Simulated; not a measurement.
# K3Sc: single-point calculation

K3Sc (Pm-3m, 8 atoms in the cell), computed with DFT r2SCAN, scalar-relativistic, plane waves, PAW, no spin polarisation.

The structure was made by swapping elements on the sites of another compound; it need not be a known phase. It belongs to a series of runs on one base structure; here: Cu3Au (L1_2) type (Pm-3m, No. 221); cell x2. Figures and captions count atoms from 1; the log counts them from 0 in places.

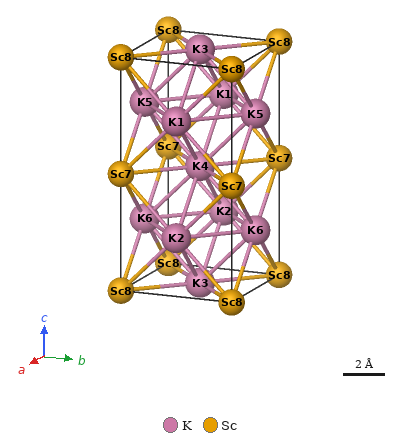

Figure 1. The structure (ball-and-stick view of the cell of the calculation, seen slightly off an axis; atoms are numbered from 1 in the order of the input). Near neighbours in the crystal (not all of them lie inside the picture): K has 8 K at 4.25 Å and 4 Sc at 4.25 Å; Sc has 12 K at 4.25 Å.

### Input
```yaml
crystal:
  lattice:
    - [-6.0154946769, 0.0, 0.0]
    - [0.0, 0.0, -6.0154946769]
    - [0.0, -12.0309893537, 0.0]
  atoms:
    - { symbol: K, position: [0.0, 0.5, 0.75] }
    - { symbol: K, position: [0.0, 0.5, 0.25] }
    - { symbol: K, position: [0.5, 0.5, 1.0] }
    - { symbol: K, position: [0.5, 0.5, 0.5] }
    - { symbol: K, position: [0.5, 1.0, 0.75] }
    - { symbol: K, position: [0.5, 1.0, 0.25] }
    - { symbol: Sc, position: [0.0, 0.0, 0.5] }
    - { symbol: Sc, position: [0.0, 0.0, 0.0] }
basis:
  ecutwfc: 500
kpoints:
  mp_grid: { grid: [4, 4, 2] }
hamiltonian:
  xc: r2scan
scf:
  occupations: { method: gaussian, width: 0.1 }
output:
  forces: true
  stress: true
  eigenvalues: true
```

Hardware: 1 thread of Intel Xeon (Granite Rapids), 176 GiB of memory available, shared host.

Launch command:
```bash
dft run input.yaml --threads 1 --pin off --max-ram 2560MiB --backend cpu --events-out ev --progress --plain --runs-dir out
```

### Log
```
band count auto-derived: 48, from the close of a first SCF at 46 (N_el = 76.0; filled up to band 38; 46 by the electrons, moments and atoms)
Engine: dft, x86_64-unknown-linux-gnu
Pseudopotentials: kind: paw
Pseudopotential: K, paw, valence charge 9, recommended cutoff 500 eV (meta_gga), K.paw
Pseudopotential: Sc, paw, valence charge 11, recommended cutoff 500 eV (meta_gga), Sc.paw
Functional definition: r2SCAN
  parameter k0 = 0.174
  parameter k1 = 0.065
  parameter a1 = 4.9479
  exchange = r2scan_x(k0 = k0, k1 = k1, a1 = a1)
  correlation = r2scan_c
Crystal: 8 atoms, lattice volume = 435.356 Å³
Basis set: ecut = 500 eV, 11039 PW (Γ), exchange–correlation on 180×180×360 points (64 copies of the dense FFT grid, shifted against one another)
Bands: 46, of which v1, the nominal top of the filled ones, is band 38 counted from 1 (37 counted from 0)
Symmetry: 32 space group operations
Space group: Pm-3m (ITA 221), of the structure as read, at distance tolerance 7.6e-5 Å
k-points: 12 of 32
Non-local potential: K, projectors of the file, l = 0: 3, l = 1: 2, l = 2: 2
Non-local potential: Sc, projectors of the file, l = 0: 3, l = 1: 2, l = 2: 3, l = 3: 1
PAW form: soft (Blöchl's): semilocal exchange-correlation on the pseudo side does not see the compensation charge
PAW frozen core: K, regenerated for the run's functional (the file was generated under x = pbe(κ = 0.804, μ = 0.2195149727645171), c = pbe(β = 0.06672455060314922))
PAW frozen core: Sc, regenerated for the run's functional (the file was generated under x = pbe(κ = 0.804, μ = 0.2195149727645171), c = pbe(β = 0.06672455060314922))
PAW one-centre angular grid: K, 302 points (default); XC on 160 Gauss nodes
PAW one-centre angular grid: Sc, 590 points (default); XC on 160 Gauss nodes
Initial density: superposition of atomic densities (neutral atoms: chi_scale 0, normalization atom), corrected by the library's trained network
Initial wavefunctions: pseudopotential atomic-orbital guess
Functional: x = r2scan, c = r2scan; τ floored in thin density (d = 2e-4 eV/Å³)
SCF iter   1: F=—  HF=-13530.684659 eV  |F-HF|=—  |Δ(HF+E_count)|=         —  Δρ=1.02e-2  dr2=9.17e-1  dr2_τ=1.54e-2  ethr=1.77e-3  ⟨swp⟩=7.6  Hψ=1968  notcnv=0
preconditioner: auto → Kerker (q_TF=auto, 2.040 Å⁻¹)  [metal: Δε(μ)=0.097 eV  Ē_g=1.410 eV  σ=0.100 eV  W_gap=0.44  n_scr=54 (ndim 8)  ℏωp=6.2 eV  f_vac=0.000  D(μ)=12.11/eV (n_scr^D=76)]
SCF iter   2: F=—  HF=-13530.649422 eV  |F-HF|=—  |Δ(HF+E_count)|=   3.52e-2  Δρ=8.05e-3  dr2=4.37e-1  dr2_τ=3.58e-2  ethr=1.21e-3  ⟨swp⟩=3.1  Hψ=865  notcnv=0
SCF iter   3: F=—  HF=-13530.630328 eV  |F-HF|=—  |Δ(HF+E_count)|=   1.91e-2  Δρ=3.27e-3  dr2=2.93e-2  dr2_τ=6.72e-4  ethr=5.75e-4  ⟨swp⟩=3.0  Hψ=728  notcnv=0  defer=1
SCF iter   4: F=—  HF=-13530.652729 eV  |F-HF|=—  |Δ(HF+E_count)|=   2.24e-2  Δρ=2.23e-3  dr2=2.38e-2  dr2_τ=5.82e-4  ethr=3.86e-5  ⟨swp⟩=2.0  Hψ=634  notcnv=0
SCF iter   5: F=—  HF=-13530.659978 eV  |F-HF|=—  |Δ(HF+E_count)|=   7.25e-3  Δρ=6.83e-4  dr2=4.34e-3  dr2_τ=1.14e-4  ethr=3.14e-5  ⟨swp⟩=2.0  Hψ=1007  notcnv=0
SCF iter   6: F=—  HF=-13530.659943 eV  |F-HF|=—  |Δ(HF+E_count)|=   3.54e-5  Δρ=2.39e-4  dr2=5.09e-4  dr2_τ=1.57e-6  ethr=5.71e-6  ⟨swp⟩=1.8  Hψ=597  notcnv=0
SCF iter   7: F=—  HF=-13530.660022 eV  |F-HF|=—  |Δ(HF+E_count)|=   7.89e-5  Δρ=5.41e-5  dr2=1.82e-5  dr2_τ=2.43e-7  ethr=6.70e-7  ⟨swp⟩=2.1  Hψ=659  notcnv=0
SCF iter   8: F=—  HF=-13530.659916 eV  |F-HF|=—  |Δ(HF+E_count)|=   1.05e-4  Δρ=1.15e-5  dr2=5.39e-7  dr2_τ=2.95e-8  ethr=2.39e-8  ⟨swp⟩=2.2  Hψ=933  notcnv=0
SCF iter   9: F=-13530.659917 eV  HF=-13530.659917 eV  |F-HF|=9.68e-8  |Δ(HF+E_count)|=   5.16e-7  Δρ=4.69e-6  dr2=5.53e-8  dr2_τ=3.19e-9  ethr=1.32e-10  ⟨swp⟩=8.4  Hψ=2167  notcnv=0
SCF 1, on 46 bands, converged in 9 iterations: F = -13530.659917 eV; the run's SCF on all bands comes behind
  greatest PAW one-centre occupation: 0.998 electrons in one spin orbital (limit 2), on the Sc atom at site 7 (counted from 0), in its partial waves of l = 0
The result of the SCF on 46 bands, without a stress, told ahead of the SCF on all bands, whose result is the run's:
SCF converged after 9 iterations
Free energy (F): -13530.659917 eV
Harris-Foulkes:  -13530.659917 eV  (|F-HF|=9.68e-8)
Internal energy: -13530.605690 eV  (E = F + TS)
E sigma→0 (E₀):  -13530.632804 eV
Entropy (-TS):   -0.054227 eV (-6.778 meV/atom)
Fermi energy:    2.995851 eV
--- Per-component energies (eV) ---
  E_band       = -1333.343282
  E_kinetic    = 2026.440259
  E_local      = -6440.324027  (includes V_loc(G=0)·N_el)
  E_nonlocal   = 245.471240
  E_hartree    = 2262.328464
  E_xc         = -988.527798
  E_vxc        = -1379.846276  (∫ρ·V_xc dr)
  E_paw        = -6656.152496  (= ΣΔE_a)
  E_vpaw       = -395.074377  (= ΣTr[D̂ρ^β])
  E_aug_tail   = -0.000003  (compensation charges beyond the density's cutoff)
  E_vtau       = 85.331980  (kinetic-family band-sum trace: ∫τ·v_τ [+ j·A + Jᵃ·Aᵃ] dr)
  E_ewald      = -3978.187237
  E_core_change = -1.654094  (= ΣΔE_core)
  E_smearing   = -0.054227  (= −TS)
  E_closure    = 0.000000  (closes the sum)
  Σ components = -13530.659917   (vs F -13530.659917, Δ=0.00e0)
--- Forces (eV/Å), atoms counted from 1 ---
  atom   1  K      0.00000000     0.00000000     0.00000000
  atom   2  K      0.00000000     0.00000000     0.00000000
  atom   3  K     -0.00000000    -0.00000000     0.00000000
  atom   4  K     -0.00000000    -0.00000000     0.00000000
  atom   5  K      0.00000000     0.00000000     0.00000000
  atom   6  K      0.00000000     0.00000000     0.00000000
  atom   7  Sc    -0.00000000     0.00000000     0.00000000
  atom   8  Sc     0.00000000     0.00000000    -0.00000000
  max |Σ_I F_I| component: 9.49e-29 eV/Å
--- Band table (eV; the first three rows and the last of 12) ---
  k-point 0: bands = ["-50.4933", "-50.4933", "-30.0244", "-30.0194", "-30.0142", "-30.0092", "-30.0092", "-30.0092", "-28.0934", "-28.0933", "-28.0933", "-28.0933", "-28.0933", "-28.0933", "-12.8272", "-12.8272", "-12.8271", "-12.8104", "-12.8104", "-12.7949", "-12.7268", "-12.7111", "-12.7111", "-12.7023", "-12.6996", "-12.6995", "-12.6995", "-12.6921", "-12.6921", "-12.6867", "-12.6867", "-12.6867", "-0.0545", "0.7903", "1.6513", "2.8331", "2.8332", "2.9914", "3.4114", "3.4114", "3.4413", "3.4478", "3.4478", "3.4478", "3.5024", "3.5618"]
  k-point 1: bands = ["-50.4933", "-50.4933", "-30.0225", "-30.0225", "-30.0111", "-30.0111", "-30.0092", "-30.0092", "-28.0934", "-28.0934", "-28.0933", "-28.0933", "-28.0933", "-28.0933", "-12.8194", "-12.8194", "-12.8194", "-12.8194", "-12.8140", "-12.8140", "-12.7038", "-12.7038", "-12.7038", "-12.7038", "-12.7037", "-12.7037", "-12.7009", "-12.7009", "-12.6903", "-12.6903", "-12.6903", "-12.6903", "0.2392", "0.2392", "2.4902", "2.4902", "2.9111", "2.9111", "3.3262", "3.3262", "3.4292", "3.4292", "3.4292", "3.4292", "3.4747", "3.4747"]
  k-point 2: bands = ["-50.4933", "-50.4933", "-30.0225", "-30.0179", "-30.0142", "-30.0111", "-30.0107", "-30.0092", "-28.0934", "-28.0934", "-28.0934", "-28.0933", "-28.0933", "-28.0933", "-12.8366", "-12.8194", "-12.8193", "-12.8141", "-12.8019", "-12.7632", "-12.7535", "-12.7141", "-12.7110", "-12.7039", "-12.7039", "-12.7037", "-12.7009", "-12.7007", "-12.7002", "-12.6903", "-12.6903", "-12.6734", "0.2392", "1.0363", "1.9142", "2.4902", "2.9111", "2.9704", "3.2211", "3.3262", "3.3866", "3.4279", "3.4292", "3.4292", "3.4724", "3.4748"]
  k-point 11: bands = ["-50.4933", "-50.4933", "-30.0142", "-30.0142", "-30.0142", "-30.0142", "-30.0141", "-30.0141", "-28.0934", "-28.0934", "-28.0934", "-28.0934", "-28.0934", "-28.0934", "-12.8822", "-12.8822", "-12.7688", "-12.7688", "-12.7593", "-12.7593", "-12.7518", "-12.7518", "-12.7518", "-12.7518", "-12.7391", "-12.7391", "-12.6741", "-12.6741", "-12.6741", "-12.6741", "-12.6586", "-12.6586", "1.6151", "1.6151", "2.7048", "2.7048", "2.7048", "2.7048", "2.7767", "2.7767", "3.2901", "3.2901", "3.4032", "3.4032", "3.4032", "3.4032"]
Bands: 48, of which v1, the nominal top of the filled ones, is band 38 counted from 1 (37 counted from 0)
Initial density: handed on by an earlier stage of this run
iter 1 solved again at ethr=7.47e-6 eV; its pass at ethr=3.10e-3 eV (dr2=5.67e-3 eV) is discarded
SCF iter   1: F=—  HF=-13530.659992 eV  |F-HF|=—  |Δ(HF+E_count)|=         —  Δρ=6.13e-6  dr2=1.12e-7  dr2_τ=1.12e-8  ethr=7.47e-6  ⟨swp⟩=3.3  Hψ=3260  notcnv=0
eigensolver tolerance schedule: the retry pair's looser diagonalisation over-reported the residual by 50819.96 of it (diagonalisation noise at an unbounded share of the residual, at the tolerance the schedule requests for it); recorded, not acted on — ethr = c·dr2/N_el stays at c = 1.0e-1
preconditioner: auto → Kerker (q_TF=auto, 2.040 Å⁻¹)  [metal: Δε(μ)=0.086 eV  Ē_g=1.386 eV  σ=0.100 eV  W_gap=0.40  n_scr=54 (ndim 8)  ℏωp=6.2 eV  f_vac=0.000  D(μ)=10.85/eV (n_scr^D=60)]
SCF iter   2: F=—  HF=-13530.659917 eV  |F-HF|=—  |Δ(HF+E_count)|=   7.46e-5  Δρ=4.14e-6  dr2=4.90e-8  dr2_τ=1.06e-8  ethr=1.32e-10  ⟨swp⟩=5.0  Hψ=2803  notcnv=0
SCF iter   3: F=-13530.659917 eV  HF=-13530.659917 eV  |F-HF|=1.17e-8  |Δ(HF+E_count)|=   3.82e-8  Δρ=2.32e-6  dr2=2.38e-8  dr2_τ=8.48e-10  ethr=6.45e-11  ⟨swp⟩=2.2  Hψ=1736  notcnv=0
SCF 2 converged in 3 iterations: F = -13530.659917 eV  dr2 = 2.38e-8
```

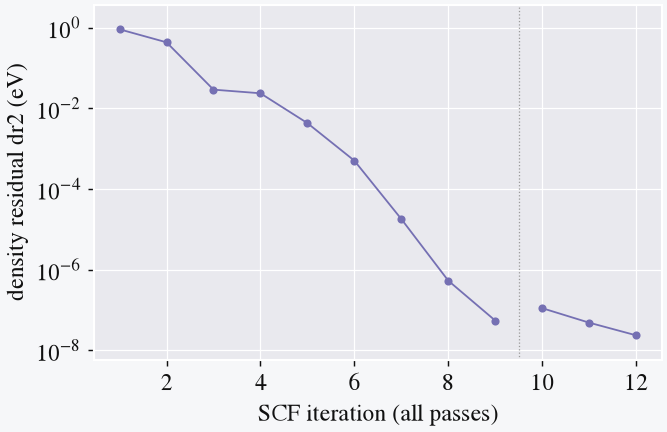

Figure 2. Convergence of the self-consistent field: density residual dr2 against the SCF iteration. The dotted line parts a first SCF on fewer bands from the closing SCF on all bands, which starts from the first one's density. The passes take 9 and 3 iterations.

```
SCF converged after 12 iterations (9 of them on 46 bands)
Free energy (F): -13530.659917 eV
Harris-Foulkes:  -13530.659917 eV  (|F-HF|=1.17e-8)
Internal energy: -13530.605690 eV  (E = F + TS)
E sigma→0 (E₀):  -13530.632804 eV
Entropy (-TS):   -0.054227 eV (-6.778 meV/atom)
Fermi energy:    2.995836 eV
--- Per-component energies (eV) ---
  E_band       = -1333.344309
  E_kinetic    = 2026.441392
  E_local      = -6440.331504  (includes V_loc(G=0)·N_el)
  E_nonlocal   = 245.472912
  E_hartree    = 2262.333867
  E_xc         = -988.527810
  E_vxc        = -1379.846366  (∫ρ·V_xc dr)
  E_paw        = -6656.153211  (= ΣΔE_a)
  E_vpaw       = -395.075165  (= ΣTr[D̂ρ^β])
  E_aug_tail   = -0.000003  (compensation charges beyond the density's cutoff)
  E_vtau       = 85.332024  (kinetic-family band-sum trace: ∫τ·v_τ [+ j·A + Jᵃ·Aᵃ] dr)
  E_ewald      = -3978.187237
  E_core_change = -1.654094  (= ΣΔE_core)
  E_smearing   = -0.054227  (= −TS)
  E_closure    = -0.000000  (closes the sum)
  Σ components = -13530.659917   (vs F -13530.659917, Δ=0.00e0)
--- Forces (eV/Å), atoms counted from 1 ---
  atom   1  K      0.00000000     0.00000000     0.00000000
  atom   2  K      0.00000000     0.00000000     0.00000000
  atom   3  K     -0.00000000     0.00000000    -0.00000000
  atom   4  K      0.00000000     0.00000000    -0.00000000
  atom   5  K     -0.00000000     0.00000000     0.00000000
  atom   6  K     -0.00000000     0.00000000     0.00000000
  atom   7  Sc    -0.00000000     0.00000000    -0.00000000
  atom   8  Sc    -0.00000000     0.00000000     0.00000000
  max |Σ_I F_I| component: 2.59e-26 eV/Å
--- Stress (GPa, compression-positive) ---
        0.026711       0.000000       0.000000
        0.000000       0.026711       0.000000
        0.000000       0.000000       0.026711
  P = ⅓ Tr σ = 0.0267 GPa (0.267 kbar)
--- Band table (eV; the first three rows and the last of 12) ---
  k-point 0: bands = ["-50.4934", "-50.4934", "-30.0244", "-30.0193", "-30.0142", "-30.0092", "-30.0092", "-30.0091", "-28.0935", "-28.0935", "-28.0935", "-28.0935", "-28.0935", "-28.0935", "-12.8272", "-12.8272", "-12.8271", "-12.8104", "-12.8104", "-12.7949", "-12.7268", "-12.7111", "-12.7111", "-12.7022", "-12.6995", "-12.6995", "-12.6995", "-12.6921", "-12.6921", "-12.6867", "-12.6867", "-12.6867", "-0.0545", "0.7903", "1.6512", "2.8331", "2.8332", "2.9914", "3.4112", "3.4112", "3.4413", "3.4477", "3.4477", "3.4477", "3.5023", "3.5618", "4.4169", "4.4972"]
  k-point 1: bands = ["-50.4934", "-50.4934", "-30.0224", "-30.0224", "-30.0111", "-30.0111", "-30.0092", "-30.0092", "-28.0935", "-28.0935", "-28.0935", "-28.0935", "-28.0935", "-28.0935", "-12.8194", "-12.8194", "-12.8194", "-12.8194", "-12.8140", "-12.8140", "-12.7038", "-12.7038", "-12.7038", "-12.7038", "-12.7037", "-12.7037", "-12.7009", "-12.7009", "-12.6903", "-12.6903", "-12.6903", "-12.6903", "0.2392", "0.2392", "2.4902", "2.4902", "2.9111", "2.9111", "3.3262", "3.3262", "3.4291", "3.4291", "3.4291", "3.4291", "3.4746", "3.4746", "4.3620", "4.3620"]
  k-point 2: bands = ["-50.4934", "-50.4934", "-30.0224", "-30.0178", "-30.0142", "-30.0111", "-30.0106", "-30.0091", "-28.0935", "-28.0935", "-28.0935", "-28.0935", "-28.0935", "-28.0934", "-12.8366", "-12.8194", "-12.8193", "-12.8141", "-12.8019", "-12.7632", "-12.7535", "-12.7141", "-12.7110", "-12.7038", "-12.7038", "-12.7037", "-12.7009", "-12.7007", "-12.7002", "-12.6903", "-12.6903", "-12.6734", "0.2392", "1.0363", "1.9142", "2.4902", "2.9111", "2.9704", "3.2210", "3.3262", "3.3866", "3.4278", "3.4291", "3.4291", "3.4723", "3.4746", "3.7586", "4.2797"]
  k-point 11: bands = ["-50.4934", "-50.4934", "-30.0142", "-30.0142", "-30.0142", "-30.0142", "-30.0141", "-30.0141", "-28.0935", "-28.0935", "-28.0935", "-28.0935", "-28.0935", "-28.0935", "-12.8822", "-12.8822", "-12.7687", "-12.7687", "-12.7593", "-12.7593", "-12.7517", "-12.7517", "-12.7517", "-12.7517", "-12.7391", "-12.7391", "-12.6741", "-12.6741", "-12.6741", "-12.6741", "-12.6586", "-12.6586", "1.6151", "1.6151", "2.7047", "2.7047", "2.7047", "2.7047", "2.7767", "2.7767", "3.2901", "3.2901", "3.4031", "3.4031", "3.4031", "3.4031", "3.5113", "3.5113"]
```

### Summary

```json
{"quantity": "outcome", "value": "converged"}
{"quantity": "space group (tolerance 0.01 Å)", "value": "Pm-3m (221)"}
{"quantity": "electrons treated", "value": "76"}
{"quantity": "free energy", "value": "−13530.6599 eV"}
{"quantity": "Fermi energy", "value": "2.996 eV"}
{"quantity": "gap on the k-point mesh", "value": "none (metallic)"}
{"quantity": "pressure", "value": "0.03 GPa"}
{"quantity": "largest force (length of the vector)", "value": "under 0.001 eV/Å"}
{"quantity": "wall time", "value": "56 s"}
{"quantity": "peak memory", "value": "1.4 GiB"}
```
